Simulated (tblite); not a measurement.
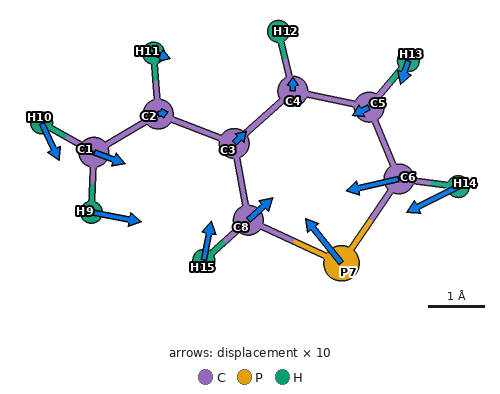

A relaxation of C7H7P. The starting structure is drawn; blue arrows show the displacements, 10 times their true length. The two geometries are superimposed by the best rigid fit.

Style: ball-and-stick. Shown face on.

All numbers below come from GFN2-xTB geometry optimisation, gas phase in tblite 0.8.0. 

> What did the optimiser do to the structure, and how much energy did it gain?

The largest moves after the best rigid fit, 0.11 Å, are those of P7 and H14. By element the largest moves are H 0.11 Å, P 0.11 Å, C 0.10 Å. Near-neighbour distances that change, for instance: P7–C8 1.848 → 1.729 Å, C6–P7 1.837 → 1.734 Å, C4–H12 1.106 → 1.082 Å, C4–C5 1.405 → 1.383 Å. Among the angles between lasting bonds that change: C3–C8–H15 121.7° → 118.3°, C5–C4–H12 115.2° → 118.1°, C3–C4–C5 126.5° → 123.8°. Over 28 geometry steps the energy falls by 39.0 kJ/mol.
